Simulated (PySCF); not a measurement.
```csv
atom,x (Å),y (Å),z (Å)
W,0.0000,0.0000,-0.1045
C,0.0000,0.0000,1.6015
```

⟨S²⟩ = 2.05, above the pure value of 2.00; core potentials replace the inner electrons of W.

Computed with PBE0/cc-pVDZ(-PP), non-relativistic Hamiltonian with scalar-relativistic core potentials where named, at a bond length of 1.706 Å (PySCF 2.14.0).

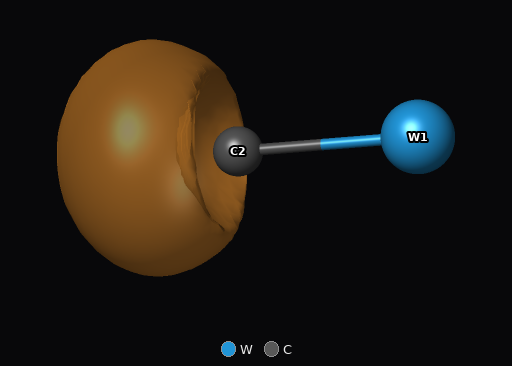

WC (triplet). Isosurface of the ELF at 0.8 (orange), seen from one side. Only the valence region is drawn (cores and ρ < 0.01 e/Å³ removed).

Where are the electrons localised?

Answer. At this value the surface marks out one lobe on C, pointing away from the bonds (non-bonding electrons).

Values along some short contacts:
C–W (1.71 Å): the ELF peaks at about 0.75 in the valence shell of C, 0.5 Å from its nucleus, and is about 0.50 at the midpoint.
